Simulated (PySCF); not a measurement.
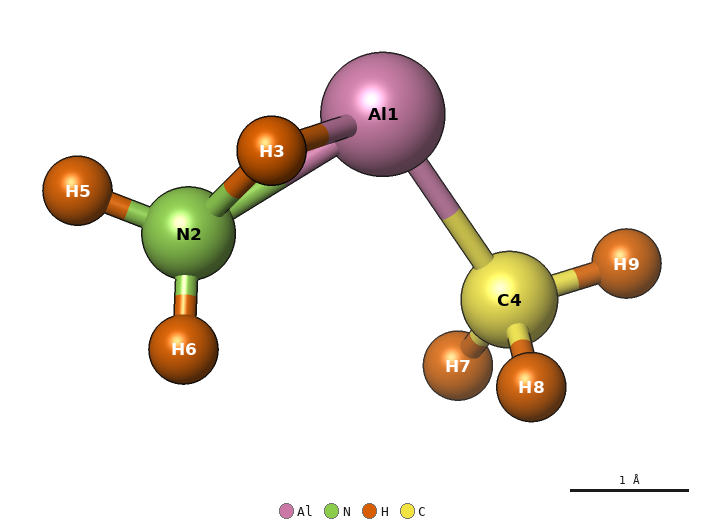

The picture comes from a calculation with PySCF.

Geometry: start.

What are the angles N2–Al1–H3, N2–Al1–C4, H3–Al1–C4, Al1–N2–H3, Al1–N2–H5, Al1–N2–H6, Al1–H3–N2, Al1–C4–H7, Al1–C4–H8, Al1–C4–H9?

```csv
angle,degrees
N2–Al1–H3,37.6
N2–Al1–C4,97.8
H3–Al1–C4,114.6
Al1–N2–H3,54.3
Al1–N2–H5,126.6
Al1–N2–H6,126.2
Al1–H3–N2,88.1
Al1–C4–H7,115.6
Al1–C4–H8,112.8
Al1–C4–H9,111.5
```

The PBE0-D4/def2-SVP run behind this (9 atoms in its input) took 52 s (wall time) on 4 threads of Arm Neoverse V1. The host was shared, so the time is rough.
